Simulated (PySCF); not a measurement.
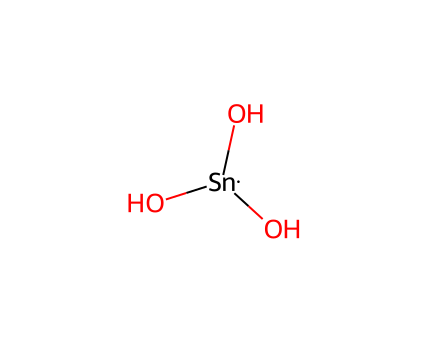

A structural formula. The species is neutral and a spin doublet.

Write the SMILES.

[OH][Sn]([OH])[OH]

Give the formula, hydrogens included.

H3O3Sn.

An optimisation with PBE0/def2-SVP with core potentials gave a structure of which point group?

C3.

More results for the same structure follow; atom numbers are the same in all pictures, views and colours differ. The computed structure is the end point of a PBE0/def2-SVP with core potentials optimisation.

Shape

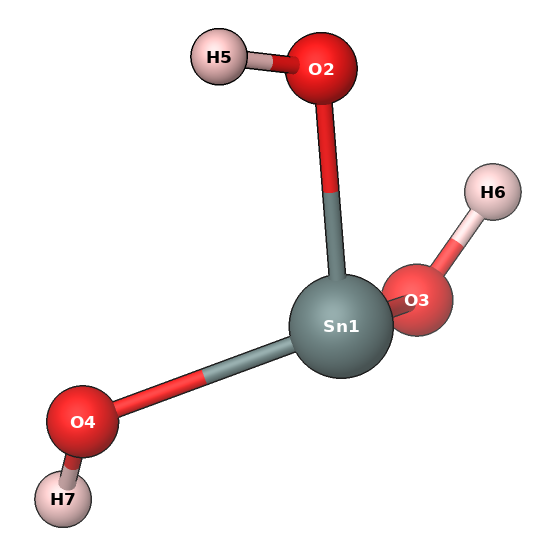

O3 lies behind Sn1. The molecule seen a little off the Sn1–O3 bond, Sn1 in front. Depth is shown by fading: the farther an atom, the more it takes the colour of the background.

What is the torsion angle O2–Sn1–O3–H6? The sign is positive where the front bond must turn clockwise to cover the back bond.

32°, synclinal (gauche).

Vibrations

Harmonic vibrations computed with UKS-based PBE0, Sn def2-SVP with ECP28, O def2-SVP, H def2-SVP; scalar-relativistic core potentials; density fitting (PySCF 2.14.0) at a stationary point of the same level.

List the wavenumbers.

15 modes: 58, 58, 105, 195, 201, 201, 575, 591, 591, 795, 816, 816, 3863, 3863, 3865 cm⁻¹.

Spin distribution

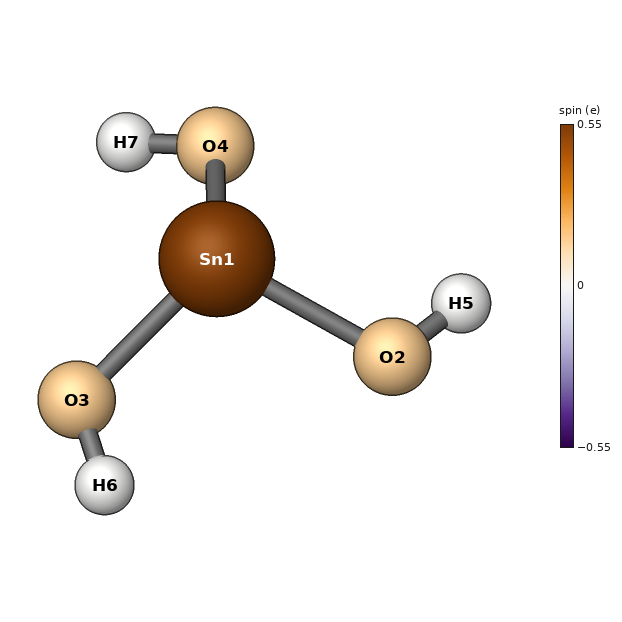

Atoms are coloured by their Mulliken spin populations. Level of theory: UKS-based PBE0, Sn def2-SVP with ECP28, O def2-SVP, H def2-SVP; scalar-relativistic core potentials; density fitting (PySCF 2.14.0).

List the Mulliken spin populations.

```tsv
atom	value (e)
Sn1	0.53
O2	0.16
O3	0.16
O4	0.16
H5	0.00
H6	0.00
H7	0.00
```

Charges

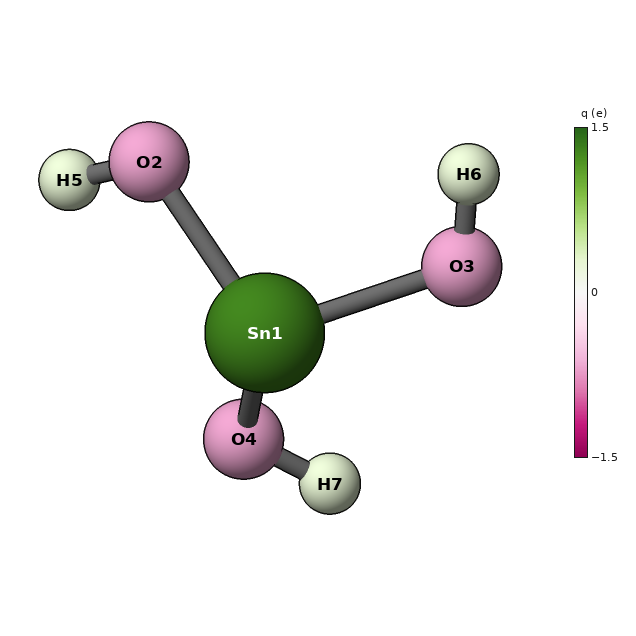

Atoms are coloured by their atomic polar tensor charges. Method: UKS-based PBE0, Sn def2-SVP with ECP28, O def2-SVP, H def2-SVP; scalar-relativistic core potentials; density fitting (PySCF 2.14.0).

List the atomic polar tensor charges.

```json
{"atom": "Sn1", "value (e)": "1.28"}
{"atom": "O2", "value (e)": "−0.69"}
{"atom": "O3", "value (e)": "−0.69"}
{"atom": "O4", "value (e)": "−0.69"}
{"atom": "H5", "value (e)": "0.26"}
{"atom": "H6", "value (e)": "0.26"}
{"atom": "H7", "value (e)": "0.26"}
```

Mulliken values depend strongly on the basis set.

Run time: the PySCF run behind this (7 atoms in its input) took 46 s of wall time on 4 threads (processor not recorded).
